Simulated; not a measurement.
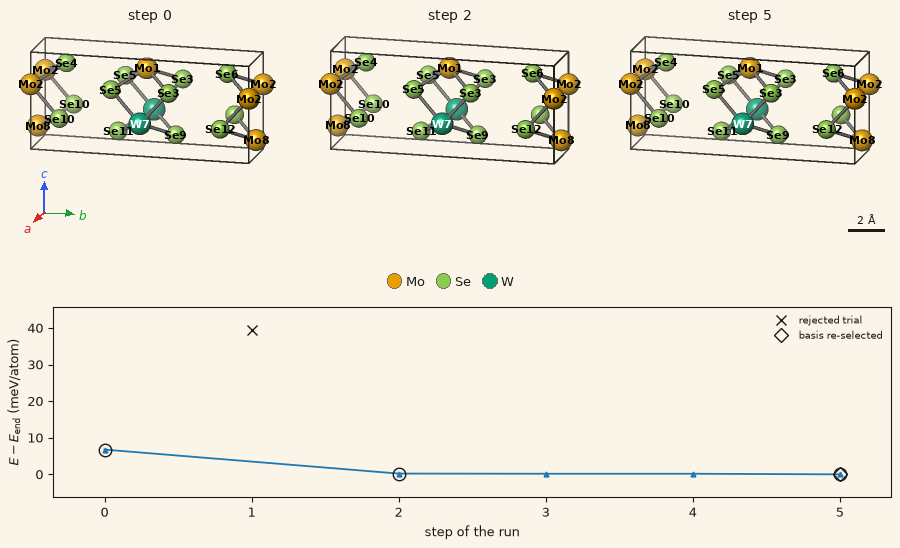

Frames of a relaxation of a crystal of Mo3WSe8 (built on the 2H bulk host type), marked on the history of the run. The picture is a ball-and-stick view of the cell of the calculation, seen slightly off an axis.

Computed with DFT, r2SCAN+rVV10, plane waves, PAW.

Input file:
```yaml
crystal:
  lattice:
    - [3.2777890544, 0.0, 0.0]
    - [0.0, 12.74637468, 0.0]
    - [0.0, 0.0, 5.6783847987]
  atoms:
    - { symbol: Mo, position: [0.5, 0.5, 0.8324344385] }
    - { symbol: Mo, position: [0.0, 0.0, 0.6666696692] }
    - { symbol: Se, position: [0.0, 0.6317954688, 0.6669805922] }
    - { symbol: Se, position: [0.5, 0.131290402, 0.8333099994] }
    - { symbol: Se, position: [0.0, 0.3682045312, 0.6669805922] }
    - { symbol: Se, position: [0.5, 0.868709598, 0.8333099994] }
    - { symbol: W, position: [0.0, 0.5, 0.3343533972] }
    - { symbol: Mo, position: [0.5, 0.0, 0.1666300045] }
    - { symbol: Se, position: [0.5, 0.6316575912, 0.1662917865] }
    - { symbol: Se, position: [0.0, 0.1312973302, 0.3333738523] }
    - { symbol: Se, position: [0.5, 0.3683424088, 0.1662917865] }
    - { symbol: Se, position: [0.0, 0.8687026698, 0.3333738523] }
kpoints:
  mp_grid: { grid: [8, 2, 4] }
hamiltonian:
  xc: r2scan
  dispersion: rvv10
scf:
  occupations: { method: fermi_dirac, width: 0.02 }
relax:
  f_tol: 0.005
  cell: {}
```

Question: What happens along the run?

Answer: The largest moves relative to the cell, 0.067 Å, are those of Se9 and Se11. Se11 goes along +b. Largest moves by element: Se 0.067 Å, Mo 0.001 Å, W 0.001 Å. The drawn cell changes as follows: a 3.278 → 3.304 Å (+0.8 %), b 12.746 → 13.105 Å (+2.8 %), c 5.678 → 5.724 Å (+0.8 %); the volume changes by +4.5 %. The space group stays Pmm2 (No. 25). The energy falls by 6.8 meV per atom in 3 accepted moves (5 points after the start). The largest force component goes from 0.29 to 0.0042 eV/Å. The pressure goes from 1.17 to 0.02 GPa. The line search rejected the trial step at point 1 of the run. At 1 point the geometry stayed and the basis and grid were re-selected for the new cell (energy shift of 0.2 meV per atom at most each time). From step 0 to 2: Se atoms move most (0.06 Å), volume +4.2 %, energy −6.6 meV per atom. From step 2 to 5: volume +0.3 %, energy −0.2 meV per atom.

| step | E − E(0), meV/atom | largest force component, eV/Å | pressure, GPa | volume, Å³/atom | note |
| --- | --- | --- | --- | --- | --- |
| 0 | 0.00 | 0.2860 | 1.17 | 19.770 |  |
| 1 | 32.71 | 0.9834 | -0.56 | 22.274 | rejected |
| 2 | -6.55 | 0.0255 | -0.02 | 20.594 |  |
| 3 | -6.60 | 0.0085 | 0.05 | 20.636 |  |
| 4 | -6.60 | 0.0041 | 0.02 | 20.653 |  |
| 5 | -6.77 | 0.0042 | 0.02 | 20.653 | same geometry, new basis |

Cost: the r2SCAN+rVV10 relaxation behind this (12 atoms in its input) took 47 s of wall time on one NVIDIA H100 GPU, with 2 threads of AMD EPYC 7R13 (Zen 3). The machine was shared with other jobs. The program was a development build.
